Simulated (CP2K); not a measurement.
# [C5H8]+ (SMILES [CH2][CH+]C1CC1) at PM6

What is the vertical ionisation energy of [C5H8]+ at PM6? 

The calculation is run with CP2K 2026.2.

3 further runs of the same task are left out: 1 that didn't finish, 2 set aside as unsound or not needed.

## (1) Starting point

[C5H8]+: 13 atoms, total charge +1, spin state doublet. As SMILES, `[CH2][CH+]C1CC1`. The shape is that of a GFN2-xTB optimisation. This is one conformer, not always the lowest.

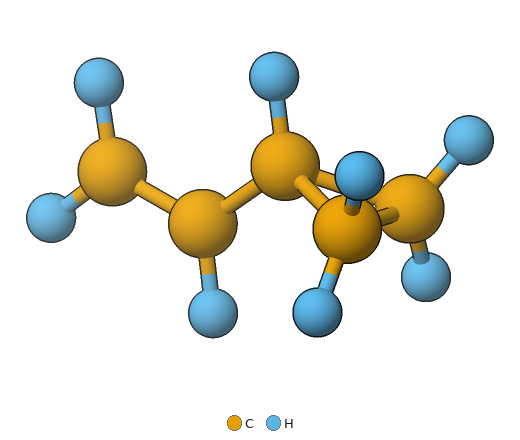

Viewed from a chosen angle; carbon amber, hydrogen blue.

## (2) Energy and forces at PM6

The input, job.inp:

```
&global
  project job
  run_type ENERGY_FORCE
  print_level MEDIUM
&end

&force_eval
  method QS
  &dft
    charge 1
    multiplicity 2
    uks T
    &qs
      method PM6
      eps_default 1.0E-10
      &se
        &coulomb
          cutoff [angstrom] 50
          rc_range [angstrom] 0
        &end
        &exchange
          cutoff [angstrom] 50
          rc_range [angstrom] 0
        &end
      &end
    &end
    &poisson
      periodic NONE
      poisson_solver ANALYTIC
    &end
    &scf
      scf_guess ATOMIC
      eps_scf 1.0E-07
      max_scf 100
      added_mos 4
      &diagonalization
        algorithm STANDARD
      &end
      &mixing
        method DIRECT_P_MIXING
        alpha 0.4
      &end
    &end
    &print
      &moments
        periodic F
        reference COM
        max_moment 1
      &end
      &mo ON
        energies T
        occupation_numbers T
        ndigits 6
        &each
          qs_scf 0
        &end
        add_last NUMERIC
      &end
      &hirshfeld OFF
      &end
    &end
  &end
  &subsys
    &cell
      abc 13.1 10.8 11
      periodic NONE
    &end
    &coord
      C     -2.271670    -0.031490     0.062860
      C     -0.975320    -0.431180    -0.115640
      C      0.137030     0.406860     0.152070
      C      1.432430     0.251230    -0.728750
      C      1.485980    -0.238150     0.630380
      H     -2.515460     0.957260     0.422680
      H     -3.095920    -0.693750    -0.151070
      H     -0.777470    -1.433230    -0.480470
      H     -0.071210     1.404640     0.519590
      H      1.865490     1.210160    -0.982640
      H      1.361940    -0.449880    -1.548590
      H      1.458760    -1.302600     0.817300
      H      1.965420     0.350130     1.402300
    &end
    &topology
      &center_coordinates
      &end
    &end
  &end
  &print
    &forces ON
    &end
  &end
&end
```

The run is started by

```
OMP_NUM_THREADS=1 cp2k.psmp job.inp > job.out
```

Output:

```text
CP2K| version string:                                       CP2K version 2026.2
[...]
 GLOBAL| Method name                                                        CP2K
[...]
 GLOBAL| Run type                                                   ENERGY_FORCE
[...]
                             - Atoms:                                         13
[...]
                             - Spherical basis functions:                     28
[...]
 Number of electrons:                                                         14
[...]
     1 P_Mix/Diag. 0.40E+00    0.0     0.40944264       -17.4428650003 -1.74E+01
[...]
    40 DIIS/Diag.  0.74E-07    0.0     0.00000010       -26.1205465897  4.26E-14
  *** SCF run converged in    40 steps ***
  Core-core repulsion energy [eV]:                           2127.72981457196784
  Core Hamiltonian energy [eV]:                             -1112.50956881701768
  Two-electron integral energy [eV]:                        -3451.99293110329972
  Electronic energy [eV]:                                   -2838.50603436866731
  Total energy [eV]:                                         -710.77621979669948
  Atomic reference energy [eV]:                               721.11087097227062
  Heat of formation [kcal/mol]:                               238.32273664251699
[...]
 SE_DIPOLE| Moment [Debye]          1.77330644       0.24799560       0.06279597
 SE_DIPOLE| Derivative [a.u.]       0.00000000       0.00000000       0.00000000
 ENERGY| Total FORCE_EVAL ( QS ) energy [hartree]            -26.120546589748216
 FORCES| Atomic forces [hartree/bohr]
 FORCES|   Atom     x               y               z               |f|
 FORCES|      1 -2.49760403E-02  1.07013200E-02  4.56979318E-03   2.75536540E-02
 FORCES|      2  3.71832288E-02 -2.19582896E-03 -1.77667567E-03   3.72903572E-02
 FORCES|      3 -3.17539439E-02 -3.40667449E-03 -3.60658774E-04   3.19381975E-02
 FORCES|      4  5.55827203E-03  8.69529061E-04 -1.10273949E-02   1.23795762E-02
 FORCES|      5  6.54918992E-03 -6.15514254E-03  8.45539111E-03   1.23398261E-02
 FORCES|      6 -6.28928812E-03  5.99054522E-03  2.31169967E-03   8.98808837E-03
 FORCES|      7 -8.96068941E-03 -2.58475997E-03 -6.46117643E-04   9.34839060E-03
 FORCES|      8  2.43149838E-03 -1.25271060E-02 -4.51216662E-03   1.35351475E-02
 FORCES|      9 -2.60618127E-03  1.29435166E-02  4.88111726E-03   1.40766512E-02
 FORCES|     10  7.45052647E-03  7.83136568E-03 -7.81941752E-03   1.33410616E-02
 FORCES|     11  3.24876854E-03 -3.13837030E-03 -1.11249929E-02   1.20070535E-02
 FORCES|     12  3.96239727E-03 -9.48442691E-03  6.40858362E-03   1.21130050E-02
 FORCES|     13  8.20226157E-03  1.15603261E-03  1.06408393E-02   1.34848421E-02
[...]
```

Run time: 0.54 s. Hardware: 1 thread of Arm Neoverse N1, shared host; peak memory 0.14 GiB.

## (3) Singlet [C5H8]2+ at the same level

The input, mol.inp:

```
&FORCE_EVAL
 METHOD Quickstep
 &DFT
  CHARGE 2
  &QS
   METHOD PM6
   EPS_DEFAULT 1.0E-10
   &SE
    &COULOMB
     CUTOFF [angstrom] 50
     RC_RANGE [angstrom] 0
    &END COULOMB
    &EXCHANGE
     CUTOFF [angstrom] 50
     RC_RANGE [angstrom] 0
    &END EXCHANGE
   &END SE
  &END QS
  &POISSON
   PERIODIC NONE
   POISSON_SOLVER ANALYTIC
  &END POISSON
  &SCF
   SCF_GUESS ATOMIC
   EPS_SCF 1.0E-07
   MAX_SCF 30
   &OT
    MINIMIZER DIIS
    PRECONDITIONER FULL_SINGLE_INVERSE
   &END OT
   &OUTER_SCF
    EPS_SCF 1.0E-07
    MAX_SCF 8
   &END OUTER_SCF
  &END SCF
  &PRINT
   &MOMENTS
    PERIODIC F
    REFERENCE COM
    MAX_MOMENT 1
   &END MOMENTS
   &MO_CUBES
    NLUMO 3
    NHOMO -1
    WRITE_CUBE F
   &END MO_CUBES
   &HIRSHFELD OFF
   &END HIRSHFELD
  &END PRINT
 &END DFT
 &SUBSYS
  &CELL
   ABC 13.1 10.8 11
   PERIODIC NONE
  &END CELL
  &COORD
   C     -2.271670    -0.031490     0.062860
   C     -0.975320    -0.431180    -0.115640
   C      0.137030     0.406860     0.152070
   C      1.432430     0.251230    -0.728750
   C      1.485980    -0.238150     0.630380
   H     -2.515460     0.957260     0.422680
   H     -3.095920    -0.693750    -0.151070
   H     -0.777470    -1.433230    -0.480470
   H     -0.071210     1.404640     0.519590
   H      1.865490     1.210160    -0.982640
   H      1.361940    -0.449880    -1.548590
   H      1.458760    -1.302600     0.817300
   H      1.965420     0.350130     1.402300
  &END COORD
  &TOPOLOGY
   &CENTER_COORDINATES
   &END CENTER_COORDINATES
  &END TOPOLOGY
 &END SUBSYS
 &PRINT
  &FORCES ON
  &END FORCES
 &END PRINT
&END FORCE_EVAL

&GLOBAL
 PROJECT mol
 RUN_TYPE ENERGY_FORCE
 PRINT_LEVEL MEDIUM
&END GLOBAL
```

The run is started by

```
OMP_NUM_THREADS=1 cp2k.psmp -i mol.inp -o mol.out
```

Output, cut to the lines that bear on the results:

```text
CP2K| version string:                                       CP2K version 2026.2
[...]
 GLOBAL| Method name                                                        CP2K
[...]
 GLOBAL| Run type                                                   ENERGY_FORCE
[...]
                             - Atoms:                                         13
[...]
                             - Spherical basis functions:                     28
[...]
 Number of electrons:                                                         26
[...]
     1 OT DIIS     0.80E-01    0.0     0.27728434       -18.6853888944 -1.87E+01
[...]
    26 OT DIIS     0.80E-01    0.0     0.00000009       -25.5480315837 -9.31E-13
  *** SCF run converged in    26 steps ***
  Core-core repulsion energy [eV]:                           2127.72981457196784
  Core Hamiltonian energy [eV]:                             -1082.43808758238538
  Two-electron integral energy [eV]:                        -3480.97804238442632
  Electronic energy [eV]:                                   -2822.92710877459831
  Total energy [eV]:                                         -695.19729420263059
  Atomic reference energy [eV]:                               721.11087097227062
  Heat of formation [kcal/mol]:                               597.58132393812866
[...]
 SE_DIPOLE| Moment [Debye]          4.08307368      -0.21064262      -0.15754775
 SE_DIPOLE| Derivative [a.u.]       0.00000000       0.00000000       0.00000000
 *** WARNING in qs_scf_post_se.F:140 :: Printing of MO cube files not ***
 *** implemented for Semi-Empirical method.                           ***
 ENERGY| Total FORCE_EVAL ( QS ) energy [hartree]            -25.548031583669228
[...]
```

Run time: 1.1 s. Hardware: 1 thread of Arm Neoverse N1, shared host; peak memory 0.14 GiB.

## (4) Summary of results

At PM6:

```
                                                   quantity           value
                              doublet [C5H8]+: total energy    -26.12055 Eh
        doublet [C5H8]+: HOMO energy (highest over α and β)       -16.03 eV
         doublet [C5H8]+: LUMO energy (lowest over α and β)        -8.44 eV
 doublet [C5H8]+: heat of formation at this unrelaxed shape  238.3 kcal/mol
                  doublet [C5H8]+: largest force on an atom      1.918 eV/Å
                             singlet [C5H8]2+: total energy    -25.54803 Eh
singlet [C5H8]2+: heat of formation at this unrelaxed shape  597.6 kcal/mol
                 singlet [C5H8]2+: largest force on an atom      6.560 eV/Å
       vertical ionisation energy (to the singlet dication)       15.579 eV
```

What this shows: Removing an electron at fixed nuclei costs 15.58 eV (1503 kJ/mol). The largest force (doublet [C5H8]+) is 1.92 eV/Å: the shape isn't a stationary point for this species at this level. Only the singlet of the ionised species was computed; a triplet could lie lower.
